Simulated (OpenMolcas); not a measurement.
**H2S2 (SMILES SS): a chain of runs**

Aim: a single-point energy (UHF/STO-3G), then a single-point energy (CASSCF(2,2)/STO-3G), then a single-point energy (CASPT2(2,2)/STO-3G), then the energy (SC-NEVPT2(2,2)/STO-3G), then a single-point energy (MRCI(2,2)/STO-3G) of H2S2. 

The results are computed with OpenMolcas 26.06.

2 further runs of the same task are left out: 1 that didn't finish, 1 set aside as unsound or not needed.

## Step 1: The structure to begin with

H2S2: 4 atoms, total charge 0, spin state singlet. As SMILES, `SS`. The S1–S2 distance was set to 3.069 Å, away from the relaxed value. At this shape a bond of the SMILES string is far longer than usual.

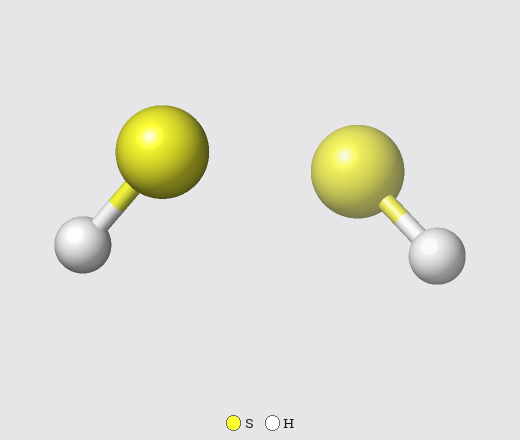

The structure, seen from a chosen angle (sulfur yellow, hydrogen white).

## Step 2: A single-point energy at UHF/STO-3G (run 1)

step1.inp

```
>>> EXPORT MOLCAS_PRINT=2

&gateway
 baslib
 $CurrDir
 coord
 4
 angstrom
 S        1.146624      -1.744632       0.216357
 S        0.060220       1.121560       0.067360
 H        0.136724      -2.308012       0.906547
 H       -0.619290       1.020250      -1.090950
 basis
 STO-3G
 group
 NoSym

&seward

&scf
 uhf
 scramble
 0.25
 prorbitals
 1 1
```

The basis set STO-3G is read from a file made from the Basis Set Exchange's data (not shown).

Command:

```bash
$ export MOLCAS_MEM=1860
$ pymolcas step1.inp > step1.log
```

Output:

```text
--- Start Module: gateway ---
[...]
--- Stop Module: gateway /rc=_RC_ALL_IS_WELL_ ---
--- Start Module: seward ---
[...]
      Basis functions           20
--- Stop Module: seward /rc=_RC_ALL_IS_WELL_ ---
--- Start Module: scf ---
[...]
       Convergence after  50 Iterations
[...]
::    Total SCF energy                               -787.4237048810
[...]
      Total spin, S                                     0.5977883373
[...]
      Total electronic charge=   34.000000
      Total            charge=   -0.000000
[...]
      Dipole Moment (debye):
      Origin of the operator (angstrom)=    0.5776   -0.3217    0.1347
                   X= -8.7732E-01               Y= -3.4516E-01               Z= -2.4309E-01           Total=  9.7361E-01
      Quadrupole Moment (debye*angstrom):
[...]
--- Stop Module: scf /rc=_RC_ALL_IS_WELL_ ---
[...]
```

It took 3.6 s on 1 thread of Intel Xeon Platinum 8259CL at 2.50GHz (Skylake/Cascade Lake), shared host; peak memory 0.37 GiB.

## Step 3: A single-point energy at CASSCF(2,2)/STO-3G (run 2)

step2.inp

```
&gateway
baslib=$CurrDir
coord
4
angstrom
S        1.146624      -1.744632       0.216357
S        0.060220       1.121560       0.067360
H        0.136724      -2.308012       0.906547
H       -0.619290       1.020250      -1.090950
basis=STO-3G
group=NoSym
&seward
&rasscf
fileorb=$CurrDir/step1.UnaOrb
spin=1
nactel=2 0 0
inactive=16
ras2=2
orblisting=Nothing
```

The basis set STO-3G is read from a file made from the Basis Set Exchange's data (not shown).

Command:

```bash
$ export MOLCAS_MEM=1860
$ pymolcas step2.inp > step2.log
```

Output:

```text
--- Start Module: gateway ---
[...]
--- Stop Module: gateway /rc=_RC_ALL_IS_WELL_ ---
--- Start Module: seward ---
[...]
      Basis functions           20
--- Stop Module: seward /rc=_RC_ALL_IS_WELL_ ---
--- Start Module: rasscf ---
[...]
      Number of active orbitals                  2
[...]
      Spin quantum number                      0.0
[...]
      Active orbitals                            2
[...]
      Number of CSFs                             3
[...]
      Number of root(s) required                 1
[...]
      Convergence after 13 iterations
[...]
      printout of CI-coefficients larger than  0.05 for root  1
      energy=    -787.430665
      conf/sym  11     Coeff  Weight
             1  20  -0.84252 0.70984
             3  02   0.53867 0.29016
      Natural orbitals and occupation numbers for root  1
      sym 1:   1.419675   0.580325
      ************************************************************************************************************************
      *                                                    Final results                                                     *
[...]
::    RASSCF root number  1 Total energy:   -787.43066501
[...]
      Total electronic charge=   34.000000
      Total            charge=   -0.000000
[...]
      Dipole Moment (debye):
      Origin of the operator (angstrom)=    0.5776   -0.3217    0.1347
                   X= -8.8055E-01               Y= -3.4645E-01               Z= -2.4399E-01           Total=  9.7721E-01
      Quadrupole Moment (debye*angstrom):
[...]
--- Stop Module: rasscf /rc=_RC_ALL_IS_WELL_ ---
[...]
```

Run time: 2.4 s. Hardware: 1 thread of Intel Xeon Platinum 8259CL at 2.50GHz (Skylake/Cascade Lake), shared host; peak memory 0.37 GiB.

## Step 4: A single-point energy at CASPT2(2,2)/STO-3G (run 3)

step3.input

```
* H2S2 CASPT2

&GATEWAY
 BASLIB=$CurrDir
 COORD
 4
 angstrom
 S        1.146624      -1.744632       0.216357
 S        0.060220       1.121560       0.067360
 H        0.136724      -2.308012       0.906547
 H       -0.619290       1.020250      -1.090950
 BASIS=STO-3G
 GROUP=NoSym

&SEWARD

&RASSCF
 FILEORB=$CurrDir/step2.RasOrb
 SPIN=1
 NACTEL=2 0 0
 INACTIVE=16
 RAS2=2
 ORBLISTING=Nothing

&CASPT2
 IMAGINARY=0.1
 FROZEN=10
```

The basis set STO-3G is read from a file made from the Basis Set Exchange's data (not shown).

Command:

```bash
$ export MOLCAS_MEM=1860
$ pymolcas step3.input > step3.log
```

Output:

```text
--- Start Module: gateway ---
[...]
--- Stop Module: gateway /rc=_RC_ALL_IS_WELL_ ---
[...]
      Basis functions           20
[...]
--- Start Module: rasscf ---
[...]
      Number of active orbitals                  2
[...]
      Spin quantum number                      0.0
[...]
      Active orbitals                            2
[...]
      Number of CSFs                             3
[...]
      Number of root(s) required                 1
[...]
      Convergence after  4 iterations
[...]
      printout of CI-coefficients larger than  0.05 for root  1
      energy=    -787.430665
      conf/sym  11     Coeff  Weight
             1  20  -0.84252 0.70984
             3  02   0.53867 0.29016
      Natural orbitals and occupation numbers for root  1
      sym 1:   1.419675   0.580325
      ************************************************************************************************************************
      *                                                    Final results                                                     *
[...]
::    RASSCF root number  1 Total energy:   -787.43066501
[...]
      Total electronic charge=   34.000000
      Total            charge=   -0.000000
[...]
      Dipole Moment (debye):
      Origin of the operator (angstrom)=    0.5776   -0.3217    0.1347
                   X= -8.8055E-01               Y= -3.4645E-01               Z= -2.4398E-01           Total=  9.7721E-01
      Quadrupole Moment (debye*angstrom):
[...]
--- Stop Module: rasscf /rc=_RC_ALL_IS_WELL_ ---
--- Start Module: caspt2 ---
[...]
 ###    WARNING: User changed nr of frozen orbitals.                         ###
 ###############################################################################
[...]
      E2 (Variational):          -0.0309996797
      Total energy:            -787.4616646907
[...]
      Reference weight:           0.98393
[...]
::    CASPT2 Root  1     Total energy:   -787.46166469
[...]
--- Stop Module: caspt2 /rc=_RC_ALL_IS_WELL_ ---
[...]
```

Run time: 2.3 s. Hardware: 1 thread of Intel Xeon Platinum 8259CL at 2.50GHz (Skylake/Cascade Lake), shared host; peak memory 0.37 GiB.

## Step 5: A single-point energy at SC-NEVPT2(2,2)/STO-3G (run 4)

step4.input

```
>>> EXPORT MOLCAS_PRINT=2

&gateway
 baslib = $CurrDir
 coord
 4
 angstrom
 S        1.146624      -1.744632       0.216357
 S        0.060220       1.121560       0.067360
 H        0.136724      -2.308012       0.906547
 H       -0.619290       1.020250      -1.090950
 basis = STO-3G
 group = NoSym

&seward

&rasscf
 fileorb = $CurrDir/step2.RasOrb
 spin = 1
 nactel = 2 0 0
 inactive = 16
 ras2 = 2
 orblisting = Nothing

&caspt2
 sc-nevpt2
 frozen = 10
```

The basis set STO-3G is read from a file made from the Basis Set Exchange's data (not shown).

Command:

```bash
$ export MOLCAS_MEM=1860
$ pymolcas step4.input > step4.log
```

Output:

```text
--- Start Module: gateway ---
[...]
--- Stop Module: gateway /rc=_RC_ALL_IS_WELL_ ---
[...]
      Basis functions           20
[...]
--- Start Module: rasscf ---
[...]
      Number of active orbitals                  2
[...]
      Spin quantum number                      0.0
[...]
      Active orbitals                            2
[...]
      Number of CSFs                             3
[...]
      Number of root(s) required                 1
[...]
      Convergence after  4 iterations
[...]
      printout of CI-coefficients larger than  0.05 for root  1
      energy=    -787.430665
      conf/sym  11     Coeff  Weight
             1  20  -0.84252 0.70984
             3  02   0.53867 0.29016
      Natural orbitals and occupation numbers for root  1
      sym 1:   1.419675   0.580325
      ************************************************************************************************************************
      *                                                    Final results                                                     *
[...]
::    RASSCF root number  1 Total energy:   -787.43066501
[...]
      Total electronic charge=   34.000000
      Total            charge=   -0.000000
[...]
      Dipole Moment (debye):
      Origin of the operator (angstrom)=    0.5776   -0.3217    0.1347
                   X= -8.8055E-01               Y= -3.4645E-01               Z= -2.4398E-01           Total=  9.7721E-01
      Quadrupole Moment (debye*angstrom):
[...]
--- Stop Module: rasscf /rc=_RC_ALL_IS_WELL_ ---
--- Start Module: caspt2 ---
[...]
 ###    WARNING: User changed nr of frozen orbitals.                         ###
 ###############################################################################
[...]
      E2 (Variational):          -0.0310073677
[...]
      E2 (Variational):          -0.0309912630
      Total energy:            -787.4616562740
[...]
      Reference weight:           0.98391
[...]
::    SC-NEVPT2 Root  1     Total energy:   -787.46165627
[...]
--- Stop Module: caspt2 /rc=_RC_ALL_IS_WELL_ ---
[...]
```

It took 2.2 s on 1 thread of Intel Xeon Platinum 8259CL at 2.50GHz (Skylake/Cascade Lake), shared host; peak memory 0.37 GiB.

## Step 6: A single-point energy at MRCI(2,2)/STO-3G (run 5)

step5.inp

```
* H2S2 MRCI
&GATEWAY
BasLib=$CurrDir
Coord
4
angstrom
S        1.146624      -1.744632       0.216357
S        0.060220       1.121560       0.067360
H        0.136724      -2.308012       0.906547
H       -0.619290       1.020250      -1.090950
Basis=STO-3G
Group=NoSym
&SEWARD
&RASSCF
FileOrb=$CurrDir/step2.RasOrb
Spin=1
Nactel=2 0 0
Inactive=16
Ras2=2
OrbListing=Nothing
&MOTRA
LumOrb
Frozen=10
&GUGA
Electrons=14
Spin=1
Inactive=6
Active=2
CIAll=1
&MRCI
SDCI
```

The basis set STO-3G is read from a file made from the Basis Set Exchange's data (not shown).

Command:

```bash
$ export MOLCAS_MEM=1860
$ pymolcas step5.inp > step5.log
```

Output:

```text
--- Start Module: gateway ---
[...]
--- Stop Module: gateway /rc=_RC_ALL_IS_WELL_ ---
[...]
      Basis functions           20
[...]
      Number of active orbitals                  2
[...]
      Spin quantum number                      0.0
[...]
      Active orbitals                            2
[...]
      Number of CSFs                             3
[...]
      Number of root(s) required                 1
[...]
      Convergence after  4 iterations
[...]
      printout of CI-coefficients larger than  0.05 for root  1
      energy=    -787.430665
      conf/sym  11     Coeff  Weight
             1  20  -0.84252 0.70984
             3  02   0.53867 0.29016
      Natural orbitals and occupation numbers for root  1
      sym 1:   1.419675   0.580325
      ************************************************************************************************************************
      *                                                    Final results                                                     *
[...]
::    RASSCF root number  1 Total energy:   -787.43066501
[...]
      Dipole Moment (debye):
      Origin of the operator (angstrom)=    0.5776   -0.3217    0.1347
                   X= -8.8055E-01               Y= -3.4645E-01               Z= -2.4398E-01           Total=  9.7721E-01
      Quadrupole Moment (debye*angstrom):
[...]
      *** WARNING: Default frozen orbitals is overwritten by user input.
      *** Default values:  10
[...]
--- Start Module: guga ---
[...]
--- Stop Module: guga /rc=_RC_ALL_IS_WELL_ ---
--- Start Module: mrci ---
[...]
       (But an ACPF correction will be computed)
       USE THE DEFAULT ACPF G-VALUE GFAC=  0.14285714285714285
[...]
                      CI ENERGY:  -787.47645504
[...]
                ACPF CORRECTION:    -0.00143704
[...]
      Total electronic charge=   34.000000
      Total            charge=   -0.000000
[...]
     ACPF CORRECTION:     -0.00143704
[...]
  CI State   1     Total energy:   -787.47645504     QDav:     -0.00168536     QACPF:     -0.00143704
[...]
--- Stop Module: mrci /rc=_RC_ALL_IS_WELL_ ---
[...]
```

Wall time 2.5 s (1 thread of Intel Xeon Platinum 8259CL at 2.50GHz (Skylake/Cascade Lake), shared host); peak memory 0.37 GiB.

## Step 7: Results

```
                                                    quantity          value
                             run 1, UHF/STO-3G: total energy  -787.42370 Eh
                            run 1, UHF/STO-3G: dipole moment         0.97 D
                              run 1, UHF/STO-3G: HOMO energy       -6.70 eV
                              run 1, UHF/STO-3G: LUMO energy        5.96 eV
                            run 1, UHF/STO-3G: HOMO–LUMO gap       12.66 eV
                                     run 1, UHF/STO-3G: ⟨S²⟩          0.955
                     run 2, CASSCF(2,2)/STO-3G: total energy  -787.43067 Eh
   run 2, CASSCF(2,2)/STO-3G: dipole moment (CASSCF density)         0.98 D
                     run 3, CASPT2(2,2)/STO-3G: total energy  -787.46166 Eh
   run 3, CASPT2(2,2)/STO-3G: dipole moment (CASSCF density)         0.98 D
                  run 4, SC-NEVPT2(2,2)/STO-3G: total energy  -787.46166 Eh
run 4, SC-NEVPT2(2,2)/STO-3G: dipole moment (CASSCF density)         0.98 D
                       run 5, MRCI(2,2)/STO-3G: total energy  -787.47646 Eh
     run 5, MRCI(2,2)/STO-3G: dipole moment (CASSCF density)         0.98 D
```

In words: ⟨S²⟩ (run 1, UHF/STO-3G) is 0.96 where a pure singlet has 0.00: the reference is spin-contaminated. Mulliken charges (run 1, UHF/STO-3G) run from -0.05 on H3 to +0.05 on S1. Mulliken charges (run 2, CASSCF(2,2)/STO-3G) run from -0.05 on H3 to +0.05 on S1. Mulliken charges (run 5, MRCI(2,2)/STO-3G) of the CASSCF density run from -0.05 on H3 to +0.05 on S1; they depend strongly on the basis.
